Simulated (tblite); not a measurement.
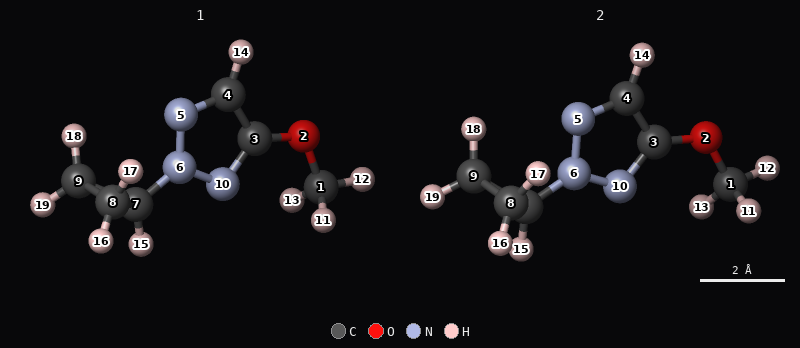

Two geometries of C6H9N3O, drawn at one scale. One is the start of a relaxation, the other its converged end. The picture is a ball-and-stick view, seen from a free direction.

These are results of GFN2-xTB geometry optimisation, gas phase in tblite 0.8.0, not measurements. 

Which of the two is the end point?

Structure 1 is the relaxed one. H11 moves most after the best rigid fit: 0.65 Å. By element the largest moves are H 0.65 Å, C 0.26 Å, N 0.21 Å, O 0.07 Å. Near-neighbour distances that change, for instance: C8–H17 1.117 → 1.079 Å, N5–N6 1.342 → 1.307 Å, O2–C3 1.372 → 1.338 Å, C4–H14 1.099 → 1.068 Å. Among the angles between lasting bonds that change: C7–N6–N10 131.1° → 121.4°, N6–C7–H15 119.3° → 110.5°, N5–N6–N10 106.7° → 114.9°. Over 94 geometry steps the energy falls by 78.0 kJ/mol.

The GFN2-xTB geometry optimisation behind this (19 atoms in its input) took 0.67 s of wall time on one thread of Arm Neoverse V1, with a peak memory of 0.18 GiB. The host was shared, so the time is rough.
